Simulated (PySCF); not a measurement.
NMR shielding calculation, with input and output: CH₇BSSi

The run: NMR shielding calculation of CH₇BSSi, SMILES B[SiH2]SC. Method and program: GIAO PBE0/def2-SVP NMR shielding, non-relativistic, gas phase (PySCF 2.14.0).

The geometry comes from this level: GFN2-xTB. It belongs to a series of runs on one base structure; here: PBE0/def2-SVP; grid level 4; level_shift 0.1. Figures and captions count atoms from 1; the log counts them from 0 in places.

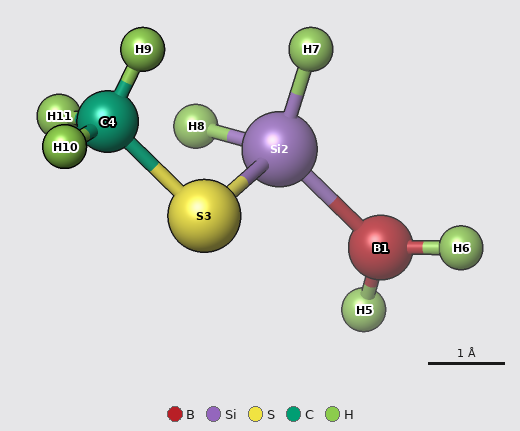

The input geometry (ball-and-stick view, seen at a tilt; atoms are numbered from 1 in the order of the input).

Results in brief:

```csv
quantity,value
outcome,converged
total energy,−754.199699 hartree
HOMO,−6.54 eV
LUMO,−2.83 eV
dipole moment,1.18 D
"isotropic shielding, B",1.7 ppm
"isotropic shielding, Si",458.7 ppm
"isotropic shielding, S",795.4 ppm
"isotropic shielding, C",179.4 ppm
"isotropic shielding, H",21.0 to 30.0 ppm
hardware,"1 CPU thread, shared host"
wall time,14 s
peak memory,0.56 GiB
```

Remarks:

Settings chosen away from the usual ones: PBE0/def2-SVP; grid level 4; level_shift 0.1.

Input:
```
{"job": {"kind": "nmr", "xc": "PBE0", "basis": "def2-SVP", "pop": true, "scf": {"level_shift": 0.1}, "grid": 4}, "charge": 0, "multiplicity": 1}
B     -2.522476     0.118302    -0.336488
Si    -0.785654    -0.486726     0.292263
S      0.594088     1.092112    -0.285028
C      2.163194     0.346787     0.248919
H     -2.925383    -0.176453    -1.393103
H     -3.202098     0.806371     0.319659
H     -0.544505    -0.647169     1.735864
H     -0.178607    -1.693729    -0.292596
H      2.131795     0.157288     1.317074
H      2.944666     1.062900     0.017970
H      2.330404    -0.577010    -0.295706
```

The first line tells a small driver script what to run in PySCF; the rest is the geometry in Å.

Command:
```bash
OMP_NUM_THREADS=1 python <driver script> task.json out
```

Output:
```
final grid: 224280 points
cycle   1  E = -754.1805539167  dE =  1.886e-02  |g| = 2.231e-01  |ddm| = 3.070e+00
cycle   2  E = -754.1918950636  dE = -1.134e-02  |g| = 1.556e-01  |ddm| = 6.511e-01
cycle   3  E = -754.1996116366  dE = -7.717e-03  |g| = 1.421e-02  |ddm| = 2.325e-01
cycle   4  E = -754.1996930939  dE = -8.146e-05  |g| = 3.907e-03  |ddm| = 3.044e-02
cycle   5  E = -754.1996990172  dE = -5.923e-06  |g| = 9.193e-04  |ddm| = 7.913e-03
cycle   6  E = -754.1996994278  dE = -4.105e-07  |g| = 2.209e-04  |ddm| = 2.295e-03
cycle   7  E = -754.1996994584  dE = -3.066e-08  |g| = 1.141e-04  |ddm| = 6.566e-04
cycle   8  E = -754.1996994648  dE = -6.423e-09  |g| = 2.697e-05  |ddm| = 2.205e-04
cycle   9  E = -754.1996994658  dE = -9.045e-10  |g| = 1.028e-05  |ddm| = 8.944e-05
level shift removed, Fock matrix diagonalised once more
converged SCF energy = -754.1996994658

GIAO shielding tensors (ppm)
atom      isotropic    diamagn.    paramagn.     s11        s22        s33       span
  0 B        1.690     194.969    -193.279   -110.886    -43.706    159.662    270.547
  1 Si     458.714     881.011    -422.297    409.450    460.056    506.636     97.186
  2 S      795.424    1057.016    -261.591    688.511    731.007    966.755    278.244
  3 C      179.390     246.474     -67.084    167.816    170.265    200.089     32.273
  4 H       21.044      29.212      -8.167      8.295     26.116     28.722     20.427
  5 H       21.079      29.161      -8.083      8.272     26.160     28.804     20.533
  6 H       26.940      30.603      -3.663     23.388     25.078     32.354      8.966
  7 H       27.014      30.921      -3.908     23.685     25.073     32.283      8.597
  8 H       29.942      30.157      -0.215     24.525     27.860     37.440     12.915
  9 H       29.902      29.138       0.764     24.343     26.873     38.490     14.147
 10 H       29.965      30.328      -0.363     24.443     27.884     37.568     13.125
```

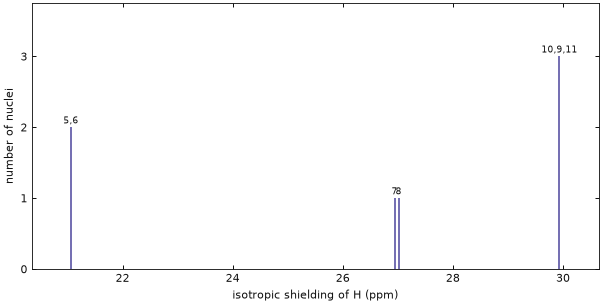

Isotropic shieldings of the hydrogen nuclei in this fixed geometry, labelled by atom number; shielding grows to the right, so chemical shift grows to the left. The least shielded is H5 (21.0 ppm), the most shielded H11 (30.0 ppm).

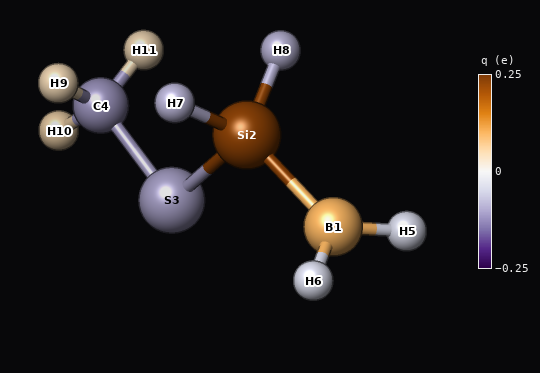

Hirshfeld charges, as the colour of each atom (ball-and-stick view, seen at a tilt; atoms are numbered from 1 in the order of the input). By element: B +0.10, Si +0.24, S −0.10, C −0.11 and H −0.09 to +0.05 e.

Hardware used: one thread of Arm Neoverse V1. The machine was shared with other jobs.
